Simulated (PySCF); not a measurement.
# C3H6B2: NMR shifts at several levels of theory

How much do the NMR shifts of C3H6B2 (`BCBC#C`) depend on the level of theory, and what does each level cost?

Computed with PySCF 2.14.0, with density-fitted response routines of our own, on a single molecule in the gas phase. Atoms are numbered from 0 throughout.

**1. The molecule as given**

11 atoms, charge 0, multiplicity 1; geometry from: GFN2-xTB. The atoms were then displaced at random by about 0.01 Å, so the start is not that level's minimum.

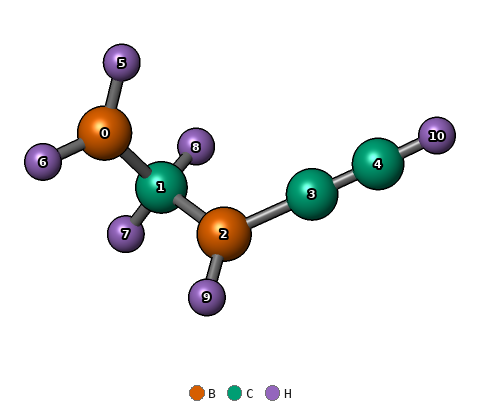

The starting geometry (boron orange, carbon teal, hydrogen purple), atoms numbered.

**2. Optimising the geometry at PBE0-D3(BJ)/def2-SVP**

Job settings and geometry (Å):

```
{"job": {"xc": "PBE0", "basis": "def2-SVP", "d3": "d3bj", "grid": 1, "shake": 0.01, "kind": "geom"}, "charge": 0, "multiplicity": 1}
B     -1.541610     0.050060     0.997990
C     -0.939550     0.480360    -0.382670
B      0.183490    -0.579420    -0.662660
C      1.647760    -0.274680    -0.236350
C      2.745000    -0.033490     0.085480
H     -1.147640     0.529360     1.988100
H     -2.424220    -0.706410     1.034000
H     -1.660690     0.434740    -1.180810
H     -0.512280     1.492760    -0.320790
H     -0.039970    -1.603660    -1.162140
H      3.727810     0.184540     0.394060
```

Run with:

```bash
$ OMP_NUM_THREADS=1 python probes_run.py task.json out
```

The driver reads the jobs from task.json and runs them one after another.

Output:

```text
step   0  E = -167.18595829  max force = 0.126185
step   1  E = -167.19428638  max force = 0.014774
step   2  E = -167.19546206  max force = 0.005673
step   3  E = -167.19594524  max force = 0.006363
step   4  E = -167.19640802  max force = 0.004583
step   5  E = -167.19652308  max force = 0.001584
step   6  E = -167.19654791  max force = 0.001371
step   7  E = -167.19656131  max force = 0.000591
step   8  E = -167.19656827  max force = 0.000264
optimisation converged
```

Run time: 46 s. Hardware: 1 thread of Arm Neoverse N1, shared host; peak memory 0.41 GiB.

Relaxation path:

```csv
step,energy from step 0 (eV),largest force component (eV/Å)
0,0.0000,6.4887
1,-0.2266,0.7597
2,-0.2586,0.2917
3,-0.2718,0.3272
4,-0.2844,0.2357
5,-0.2875,0.0815
6,-0.2882,0.0705
7,-0.2885,0.0304
8,-0.2887,0.0136
```

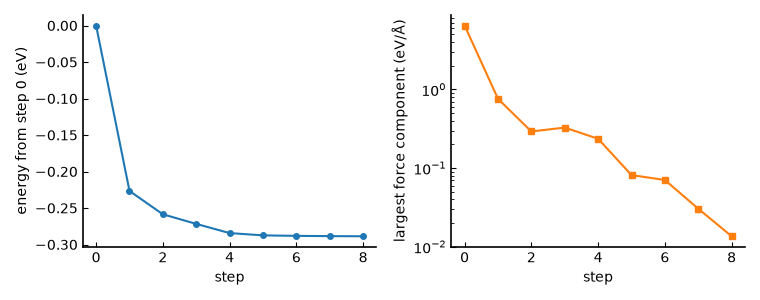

Energy and force, step by step.

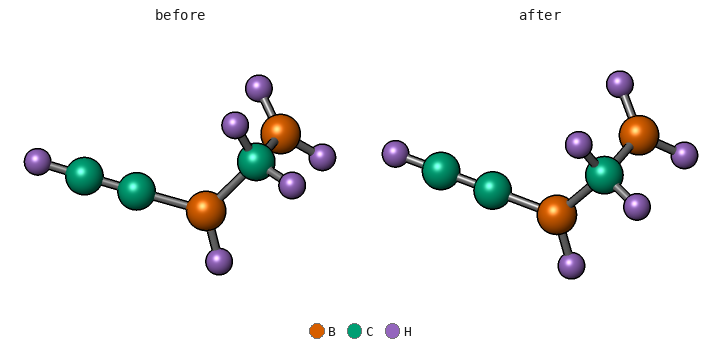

The geometry before (left) and after (right).

Close pairs (by a distance rule), those that changed most:

```csv
bond,before (Å),after (Å),change (Å)
C3–C4,1.169,1.220,+0.051
B2–H9,1.161,1.210,+0.049
B0–H6,1.163,1.210,+0.047
B0–H5,1.168,1.209,+0.041
B2–C3,1.555,1.519,-0.037
C1–H7,1.077,1.101,+0.024
C4–H10,1.053,1.076,+0.023
B0–C1,1.566,1.559,-0.007
```

The end geometry stands in the next job.

```csv
at the end point,value
point group (found at 0.08 Å tolerance),C1
"rotational constants (GHz, main isotopes)","13.271, 2.703, 2.482"
dipole moment (D),0.99
```

**3. Nuclear shieldings: PBE0/pcSseg-2**

Job settings and geometry (Å):

```
{"job": {"kind": "nmr", "xc": "PBE0", "basis": "pcSseg-2", "pop": false}, "charge": 0, "multiplicity": 1}
B     -1.841658     0.578562     0.328667
C     -1.012236     0.633995    -0.990422
B      0.028150    -0.529411    -0.845121
C      1.363237    -0.327121    -0.150165
C      2.435153    -0.169922     0.411056
H     -1.505897     1.225068     1.293847
H     -2.808235    -0.143538     0.420798
H     -1.656060     0.423421    -1.858165
H     -0.479155     1.594383    -1.066447
H     -0.232902    -1.637255    -1.255226
H      3.380289    -0.032654     0.906031
```

With the program's defaults for keys left out, this is: GIAO PBE0/pcSseg-2 NMR shielding, non-relativistic, gas phase.

Output:

```text
coarse grid: 9152 points
cycle   1  E = -167.3166833907  dE =  2.664e-01  |g| = 4.239e-01  |ddm| = 2.262e+00
cycle   2  E = -167.2974665563  dE =  1.922e-02  |g| = 4.951e-01  |ddm| = 7.855e-01
cycle   3  E = -167.3554613641  dE = -5.799e-02  |g| = 1.765e-01  |ddm| = 4.349e-01
cycle   4  E = -167.3632325414  dE = -7.771e-03  |g| = 3.856e-02  |ddm| = 1.566e-01
cycle   5  E = -167.3636143694  dE = -3.818e-04  |g| = 7.456e-03  |ddm| = 3.378e-02
cycle   6  E = -167.3636288460  dE = -1.448e-05  |g| = 2.144e-03  |ddm| = 8.353e-03
cycle   7  E = -167.3636300831  dE = -1.237e-06  |g| = 4.451e-04  |ddm| = 2.384e-03
final grid: 88272 points
cycle   8  E = -167.3706902295  dE = -6.896e-05  |g| = 5.646e-03  |ddm| = 3.905e-02
cycle   9  E = -167.3706893690  dE =  8.605e-07  |g| = 6.028e-03  |ddm| = 1.146e-02
cycle  10  E = -167.3706987933  dE = -9.424e-06  |g| = 4.496e-04  |ddm| = 5.362e-03
cycle  11  E = -167.3706988309  dE = -3.760e-08  |g| = 2.488e-04  |ddm| = 8.272e-04
cycle  12  E = -167.3706988426  dE = -1.174e-08  |g| = 1.392e-04  |ddm| = 2.812e-04
cycle  13  E = -167.3706988476  dE = -5.014e-09  |g| = 3.187e-05  |ddm| = 1.047e-04
cycle  14  E = -167.3706988479  dE = -2.531e-10  |g| = 5.200e-06  |ddm| = 2.571e-05
converged SCF energy = -167.3706988479

GIAO shielding tensors (ppm)
atom      isotropic    diamagn.    paramagn.     s11        s22        s33       span
  0 B        9.220     192.280    -183.060    -63.882    -35.349    126.891    190.773
  1 C      119.157     245.548    -126.391     17.424    141.359    198.689    181.265
  2 B       29.302     195.661    -166.359    -48.080     10.525    125.461    173.541
  3 C       82.206     264.096    -181.890    -27.731    -21.908    296.257    323.988
  4 C       44.023     265.149    -221.126      1.610     21.846    108.612    107.002
  5 H       23.591      30.314      -6.723     16.302     26.512     27.959     11.657
  6 H       23.555      29.072      -5.517     16.782     26.844     27.039     10.257
  7 H       26.878      27.615      -0.737     25.273     26.672     28.689      3.416
  8 H       27.199      30.260      -3.060     25.394     26.035     30.170      4.776
  9 H       24.593      28.775      -4.182     21.478     25.137     27.164      5.686
 10 H       26.063      32.706      -6.643     24.270     24.966     28.951      4.681
```

Run time: 49 s. Hardware: 1 thread of Arm Neoverse N1, shared host; peak memory 1 GiB.

Shifts follow as δ = σ(reference) − σ, with reference shieldings (ppm) from runs at the same level and on the same kind of geometry: 1H TMS 31.25, 13C TMS 184.1, 11B BF3·OEt2 99.1. The references are single molecules in the gas phase. Atoms listed in one row are averaged.

```csv
atoms,environment,σ (ppm),δ (ppm)
C4,terminal alkyne carbon,44.0,140.1
C3,alkyne carbon,82.2,101.9
C1,sp3 CH2 bonded to 2 B,119.2,65.0
"H5, H6",hydrogen on a boron bonded to C,23.57,7.67
H9,hydrogen on a boron bonded to 2 C,24.59,6.65
H10,hydrogen on a terminal alkyne carbon,26.06,5.18
"H7, H8",hydrogen on an sp3 CH2 bonded to 2 B,27.04,4.21
B0,"boron bonded to C, 2 H",9.2,89.8
B2,"boron bonded to 2 C, H",29.3,69.8
```

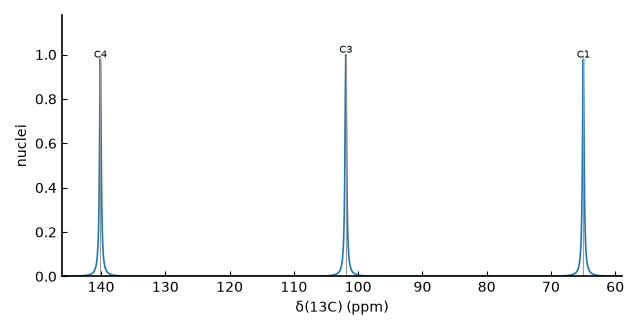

13C lines at the computed shifts, without couplings. Lines are broadened to a width of 0.30 ppm (Lorentzian).

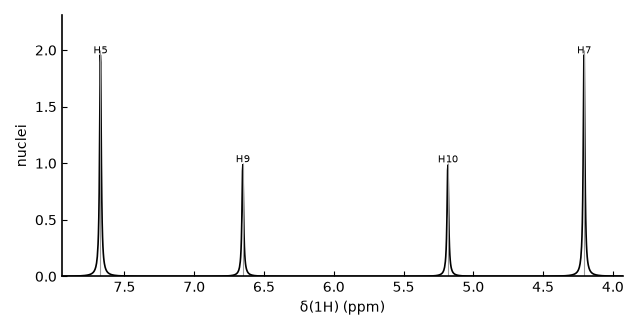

1H lines at the computed shifts, without couplings. Lines are broadened to a width of 0.01 ppm (Lorentzian).

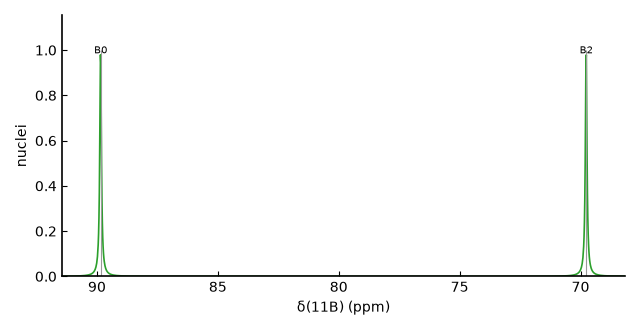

11B lines at the computed shifts, without couplings. Lines are broadened to a width of 0.08 ppm (Lorentzian).

**4. NMR shieldings: mPW1PW91/pcSseg-2**

Same as in step 3 but for these lines:

```diff
@@ -1,2 +1,2 @@
-{"job": {"kind": "nmr", "xc": "PBE0", "basis": "pcSseg-2", "pop": false}, "charge": 0, "multiplicity": 1}
+{"job": {"kind": "nmr", "xc": "mPW1PW91", "basis": "pcSseg-2", "pop": false}, "charge": 0, "multiplicity": 1}
 B     -1.841658     0.578562     0.328667
```

Method: GIAO mPW1PW91/pcSseg-2 NMR shielding, non-relativistic, gas phase.

Output:

```text
coarse grid: 9152 points
cycle   1  E = -167.4971238095  dE =  2.653e-01  |g| = 4.280e-01  |ddm| = 2.240e+00
cycle   2  E = -167.4787032532  dE =  1.842e-02  |g| = 4.954e-01  |ddm| = 7.845e-01
cycle   3  E = -167.5366825776  dE = -5.798e-02  |g| = 1.764e-01  |ddm| = 4.388e-01
cycle   4  E = -167.5444532018  dE = -7.771e-03  |g| = 3.897e-02  |ddm| = 1.546e-01
cycle   5  E = -167.5448441488  dE = -3.909e-04  |g| = 7.435e-03  |ddm| = 3.456e-02
cycle   6  E = -167.5448585688  dE = -1.442e-05  |g| = 2.151e-03  |ddm| = 8.220e-03
cycle   7  E = -167.5448598136  dE = -1.245e-06  |g| = 4.447e-04  |ddm| = 2.335e-03
final grid: 88272 points
cycle   8  E = -167.5518652000  dE = -6.260e-05  |g| = 4.387e-03  |ddm| = 4.634e-02
cycle   9  E = -167.5518647145  dE =  4.855e-07  |g| = 4.653e-03  |ddm| = 8.373e-03
cycle  10  E = -167.5518703192  dE = -5.605e-06  |g| = 4.512e-04  |ddm| = 3.826e-03
cycle  11  E = -167.5518703353  dE = -1.606e-08  |g| = 3.771e-04  |ddm| = 7.932e-04
cycle  12  E = -167.5518703678  dE = -3.254e-08  |g| = 1.421e-04  |ddm| = 3.472e-04
cycle  13  E = -167.5518703732  dE = -5.320e-09  |g| = 2.098e-05  |ddm| = 1.032e-04
cycle  14  E = -167.5518703733  dE = -1.106e-10  |g| = 4.202e-06  |ddm| = 1.992e-05
converged SCF energy = -167.5518703733

GIAO shielding tensors (ppm)
atom      isotropic    diamagn.    paramagn.     s11        s22        s33       span
  0 B       10.141     192.682    -182.541    -62.705    -33.330    126.457    189.163
  1 C      119.618     245.570    -125.952     18.966    141.668    198.220    179.255
  2 B       29.774     195.939    -166.166    -47.043     11.355    125.009    172.052
  3 C       82.088     263.710    -181.622    -28.099    -22.088    296.451    324.549
  4 C       44.009     265.596    -221.587      0.847     21.200    109.980    109.133
  5 H       23.712      30.411      -6.699     16.504     26.590     28.043     11.539
  6 H       23.680      29.130      -5.449     16.987     26.925     27.129     10.142
  7 H       27.004      27.643      -0.640     25.369     26.821     28.821      3.452
  8 H       27.314      30.275      -2.961     25.488     26.206     30.248      4.761
  9 H       24.692      28.828      -4.136     21.613     25.219     27.243      5.629
 10 H       26.151      32.717      -6.566     24.337     25.021     29.097      4.760
```

It took 48 s on 1 thread of Arm Neoverse N1, shared host; peak memory 1 GiB.

Key values: δ C4 139.5, C3 101.4, C1 63.9, B0 89.0, H5 7.60, H9 6.60 ppm (means over like atoms).

**5. Nuclear shieldings: WP04/pcSseg-2**

Same as in step 4 but for these lines:

```diff
@@ -1,2 +1,2 @@
-{"job": {"kind": "nmr", "xc": "mPW1PW91", "basis": "pcSseg-2", "pop": false}, "charge": 0, "multiplicity": 1}
+{"job": {"kind": "nmr", "xc": "WP04", "basis": "pcSseg-2", "pop": false}, "charge": 0, "multiplicity": 1}
 B     -1.841658     0.578562     0.328667
```

Level: GIAO WP04/pcSseg-2 NMR shielding, non-relativistic, gas phase.

Output:

```text
coarse grid: 9152 points
cycle   1  E = -172.0264104313  dE =  1.849e-01  |g| = 6.324e-01  |ddm| = 2.333e+00
cycle   2  E = -171.9594253269  dE =  6.699e-02  |g| = 7.825e-01  |ddm| = 1.205e+00
cycle   3  E = -172.1076259653  dE = -1.482e-01  |g| = 2.845e-01  |ddm| = 6.862e-01
cycle   4  E = -172.1282012680  dE = -2.058e-02  |g| = 6.294e-02  |ddm| = 2.275e-01
cycle   5  E = -172.1292115987  dE = -1.010e-03  |g| = 1.319e-02  |ddm| = 5.216e-02
cycle   6  E = -172.1292567350  dE = -4.514e-05  |g| = 4.153e-03  |ddm| = 1.544e-02
cycle   7  E = -172.1292612780  dE = -4.543e-06  |g| = 9.812e-04  |ddm| = 3.888e-03
final grid: 88272 points
cycle   8  E = -172.1452697050  dE = -1.134e-04  |g| = 6.953e-03  |ddm| = 4.853e-02
cycle   9  E = -172.1452628200  dE =  6.885e-06  |g| = 8.645e-03  |ddm| = 1.363e-02
cycle  10  E = -172.1452810926  dE = -1.827e-05  |g| = 2.000e-03  |ddm| = 7.124e-03
cycle  11  E = -172.1452817996  dE = -7.070e-07  |g| = 1.154e-03  |ddm| = 1.967e-03
cycle  12  E = -172.1452821355  dE = -3.359e-07  |g| = 1.972e-04  |ddm| = 8.541e-04
cycle  13  E = -172.1452821461  dE = -1.065e-08  |g| = 4.283e-05  |ddm| = 2.273e-04
cycle  14  E = -172.1452821466  dE = -4.666e-10  |g| = 9.232e-06  |ddm| = 3.815e-05
converged SCF energy = -172.1452821466

GIAO shielding tensors (ppm)
atom      isotropic    diamagn.    paramagn.     s11        s22        s33       span
  0 B       10.025     191.993    -181.968    -60.588    -25.875    116.538    177.126
  1 C      119.242     243.597    -124.354     32.285    138.414    187.029    154.744
  2 B       27.337     192.731    -165.394    -45.830     12.635    115.206    161.036
  3 C       76.723     265.293    -188.570    -32.057    -26.319    288.544    320.602
  4 C       44.011     268.125    -224.114     -6.137     14.076    124.094    130.231
  5 H       25.043      31.202      -6.159     18.602     27.526     29.002     10.400
  6 H       25.037      29.772      -4.735     19.090     27.831     28.191      9.101
  7 H       28.071      28.109      -0.037     26.239     28.023     29.953      3.714
  8 H       28.330      30.578      -2.248     26.324     27.794     30.872      4.548
  9 H       25.795      29.435      -3.640     23.069     26.160     28.157      5.088
 10 H       27.026      32.055      -5.029     24.954     25.524     30.600      5.646
```

It took 48 s on 1 thread of Arm Neoverse N1, shared host; peak memory 1 GiB.

In short: δ C4 128.1, C3 95.4, C1 52.9, B0 84.2, H5 6.57, H9 5.82 ppm (means over like atoms).

**6. NMR shieldings: B97-2/pcSseg-2**

Same as in step 5 but for these lines:

```diff
@@ -1,2 +1,2 @@
-{"job": {"kind": "nmr", "xc": "WP04", "basis": "pcSseg-2", "pop": false}, "charge": 0, "multiplicity": 1}
+{"job": {"kind": "nmr", "xc": "B97-2", "basis": "pcSseg-2", "pop": false}, "charge": 0, "multiplicity": 1}
 B     -1.841658     0.578562     0.328667
```

Level: GIAO B97-2/pcSseg-2 NMR shielding, non-relativistic, gas phase.

Output:

```text
coarse grid: 9152 points
cycle   1  E = -167.4836260742  dE =  2.454e-01  |g| = 4.355e-01  |ddm| = 2.273e+00
cycle   2  E = -167.4598209441  dE =  2.381e-02  |g| = 5.190e-01  |ddm| = 8.108e-01
cycle   3  E = -167.5236764304  dE = -6.386e-02  |g| = 1.902e-01  |ddm| = 4.620e-01
cycle   4  E = -167.5328855315  dE = -9.209e-03  |g| = 3.974e-02  |ddm| = 1.636e-01
cycle   5  E = -167.5332981998  dE = -4.127e-04  |g| = 7.561e-03  |ddm| = 3.461e-02
cycle   6  E = -167.5333131708  dE = -1.497e-05  |g| = 2.344e-03  |ddm| = 8.852e-03
cycle   7  E = -167.5333146604  dE = -1.490e-06  |g| = 4.913e-04  |ddm| = 2.450e-03
final grid: 88272 points
cycle   8  E = -167.5379933728  dE = -8.049e-05  |g| = 2.787e-03  |ddm| = 8.867e-02
cycle   9  E = -167.5379933181  dE =  5.464e-08  |g| = 2.733e-03  |ddm| = 4.860e-03
cycle  10  E = -167.5379952554  dE = -1.937e-06  |g| = 9.598e-04  |ddm| = 2.362e-03
cycle  11  E = -167.5379954272  dE = -1.719e-07  |g| = 5.276e-04  |ddm| = 1.059e-03
cycle  12  E = -167.5379954966  dE = -6.934e-08  |g| = 1.067e-04  |ddm| = 3.969e-04
cycle  13  E = -167.5379954996  dE = -3.058e-09  |g| = 1.463e-05  |ddm| = 8.866e-05
cycle  14  E = -167.5379954997  dE = -5.753e-11  |g| = 2.847e-06  |ddm| = 1.730e-05
converged SCF energy = -167.5379954997

GIAO shielding tensors (ppm)
atom      isotropic    diamagn.    paramagn.     s11        s22        s33       span
  0 B       15.324     192.709    -177.384    -55.137    -25.082    126.192    181.329
  1 C      122.814     245.672    -122.857     27.208    143.271    197.965    170.757
  2 B       33.831     196.401    -162.571    -39.841     16.497    124.836    164.678
  3 C       84.265     263.874    -179.609    -23.140    -16.847    292.782    315.922
  4 C       48.961     265.646    -216.686      5.156     25.228    116.498    111.342
  5 H       23.947      30.606      -6.658     16.978     26.708     28.157     11.179
  6 H       23.915      29.223      -5.308     17.461     27.031     27.254      9.794
  7 H       27.196      27.556      -0.360     25.517     27.016     29.055      3.538
  8 H       27.498      30.396      -2.898     25.632     26.482     30.380      4.748
  9 H       24.860      28.935      -4.075     21.934     25.347     27.300      5.366
 10 H       26.310      32.931      -6.621     24.382     25.054     29.493      5.111
```

Run time: 48 s. Hardware: 1 thread of Arm Neoverse N1, shared host; peak memory 1 GiB.

This run: δ C4 134.5, C3 99.2, C1 60.6, B0 84.8, H5 7.43, H9 6.50 ppm (means over like atoms).

**7. Nuclear shieldings: BHandHLYP/pcSseg-2**

Same as in step 6 but for these lines:

```diff
@@ -1,2 +1,2 @@
-{"job": {"kind": "nmr", "xc": "B97-2", "basis": "pcSseg-2", "pop": false}, "charge": 0, "multiplicity": 1}
+{"job": {"kind": "nmr", "xc": "BHandHLYP", "basis": "pcSseg-2", "pop": false}, "charge": 0, "multiplicity": 1}
 B     -1.841658     0.578562     0.328667
```

Method: GIAO BHandHLYP/pcSseg-2 NMR shielding, non-relativistic, gas phase.

Output:

```text
coarse grid: 9152 points
cycle   1  E = -167.4534265566  dE =  3.703e-01  |g| = 3.587e-01  |ddm| = 2.250e+00
cycle   2  E = -167.4714075442  dE = -1.798e-02  |g| = 2.768e-01  |ddm| = 6.546e-01
cycle   3  E = -167.4885571502  dE = -1.715e-02  |g| = 1.021e-01  |ddm| = 2.716e-01
cycle   4  E = -167.4908172918  dE = -2.260e-03  |g| = 4.353e-02  |ddm| = 1.115e-01
cycle   5  E = -167.4913084349  dE = -4.911e-04  |g| = 3.560e-03  |ddm| = 4.742e-02
cycle   6  E = -167.4913131934  dE = -4.758e-06  |g| = 1.485e-03  |ddm| = 4.185e-03
final grid: 88272 points
cycle   7  E = -167.5000732169  dE = -2.699e-05  |g| = 3.125e-03  |ddm| = 2.878e-02
cycle   8  E = -167.5000739140  dE = -6.971e-07  |g| = 2.665e-03  |ddm| = 3.697e-03
cycle   9  E = -167.5000756478  dE = -1.734e-06  |g| = 1.867e-04  |ddm| = 1.806e-03
cycle  10  E = -167.5000756624  dE = -1.460e-08  |g| = 1.740e-04  |ddm| = 3.538e-04
cycle  11  E = -167.5000756714  dE = -9.048e-09  |g| = 5.394e-05  |ddm| = 1.624e-04
cycle  12  E = -167.5000756734  dE = -1.999e-09  |g| = 2.572e-05  |ddm| = 8.412e-05
cycle  13  E = -167.5000756740  dE = -5.909e-10  |g| = 4.548e-06  |ddm| = 4.828e-05
converged SCF energy = -167.5000756740

GIAO shielding tensors (ppm)
atom      isotropic    diamagn.    paramagn.     s11        s22        s33       span
  0 B       14.777     190.409    -175.632    -58.900    -24.647    127.879    186.779
  1 C      126.915     243.114    -116.199     32.018    148.337    200.389    168.371
  2 B       33.064     194.455    -161.391    -43.835     16.395    126.633    170.468
  3 C       89.478     262.275    -172.797    -28.168    -17.757    314.359    342.526
  4 C       44.848     263.675    -218.827     -0.366     22.107    112.803    113.169
  5 H       24.089      30.265      -6.175     17.183     26.764     28.320     11.137
  6 H       24.074      29.084      -5.010     17.709     27.078     27.436      9.726
  7 H       27.624      27.837      -0.213     25.676     27.714     29.482      3.805
  8 H       27.912      30.343      -2.431     25.820     27.337     30.579      4.759
  9 H       25.063      28.822      -3.760     22.178     25.361     27.650      5.472
 10 H       26.273      33.278      -7.005     24.348     24.971     29.499      5.151
```

It took 48 s on 1 thread of Arm Neoverse N1, shared host; peak memory 1 GiB.

In short: δ C4 139.4, C3 94.8, C1 57.4, B0 88.8, H5 7.37, H9 6.39 ppm (means over like atoms).

**8. Nuclear shieldings: CAM-B3LYP/pcSseg-2**

Same as in step 7 but for these lines:

```diff
@@ -1,2 +1,2 @@
-{"job": {"kind": "nmr", "xc": "BHandHLYP", "basis": "pcSseg-2", "pop": false}, "charge": 0, "multiplicity": 1}
+{"job": {"kind": "nmr", "xc": "CAM-B3LYP", "basis": "pcSseg-2", "pop": false}, "charge": 0, "multiplicity": 1}
 B     -1.841658     0.578562     0.328667
```

Method: GIAO CAM-B3LYP/pcSseg-2 NMR shielding, non-relativistic, gas phase.

Output:

```text
coarse grid: 9152 points
cycle   1  E = -167.4426192964  dE =  3.578e-01  |g| = 3.777e-01  |ddm| = 2.209e+00
cycle   2  E = -167.4560040965  dE = -1.338e-02  |g| = 3.212e-01  |ddm| = 6.385e-01
cycle   3  E = -167.4792857023  dE = -2.328e-02  |g| = 9.722e-02  |ddm| = 2.993e-01
cycle   4  E = -167.4812530621  dE = -1.967e-03  |g| = 4.176e-02  |ddm| = 1.113e-01
cycle   5  E = -167.4816922294  dE = -4.392e-04  |g| = 4.512e-03  |ddm| = 4.060e-02
cycle   6  E = -167.4816981326  dE = -5.903e-06  |g| = 1.738e-03  |ddm| = 4.613e-03
final grid: 88272 points
cycle   7  E = -167.4939333377  dE = -4.309e-05  |g| = 4.172e-03  |ddm| = 2.818e-02
cycle   8  E = -167.4939339525  dE = -6.147e-07  |g| = 3.822e-03  |ddm| = 4.760e-03
cycle   9  E = -167.4939374108  dE = -3.458e-06  |g| = 2.067e-04  |ddm| = 2.359e-03
cycle  10  E = -167.4939374187  dE = -7.917e-09  |g| = 1.907e-04  |ddm| = 4.305e-04
cycle  11  E = -167.4939374276  dE = -8.934e-09  |g| = 5.283e-05  |ddm| = 1.761e-04
cycle  12  E = -167.4939374287  dE = -1.084e-09  |g| = 1.956e-05  |ddm| = 6.986e-05
cycle  13  E = -167.4939374291  dE = -3.439e-10  |g| = 5.341e-06  |ddm| = 3.459e-05
converged SCF energy = -167.4939374291

GIAO shielding tensors (ppm)
atom      isotropic    diamagn.    paramagn.     s11        s22        s33       span
  0 B        4.229     189.920    -185.690    -72.904    -41.207    126.800    199.704
  1 C      119.401     242.261    -122.860     18.469    141.880    197.853    179.385
  2 B       24.611     192.814    -168.203    -56.234      4.898    125.169    181.403
  3 C       83.241     261.596    -178.355    -33.191    -24.664    307.578    340.769
  4 C       42.215     263.827    -221.612     -3.249     18.762    111.132    114.380
  5 H       23.693      29.908      -6.215     16.308     26.645     28.124     11.816
  6 H       23.666      28.976      -5.310     16.811     26.960     27.227     10.416
  7 H       27.187      28.083      -0.896     25.458     27.218     28.885      3.428
  8 H       27.500      30.166      -2.666     25.617     26.590     30.294      4.678
  9 H       24.748      28.781      -4.033     21.484     25.272     27.487      6.003
 10 H       26.221      32.822      -6.601     24.347     24.997     29.320      4.973
```

Wall time 64 s (1 thread of Arm Neoverse N1, shared host); peak memory 1.1 GiB.

Key values: δ C4 140.3, C3 99.3, C1 63.2, B0 93.6, H5 7.66, H9 6.59 ppm (means over like atoms).

(Continued in part 2 of 2.)
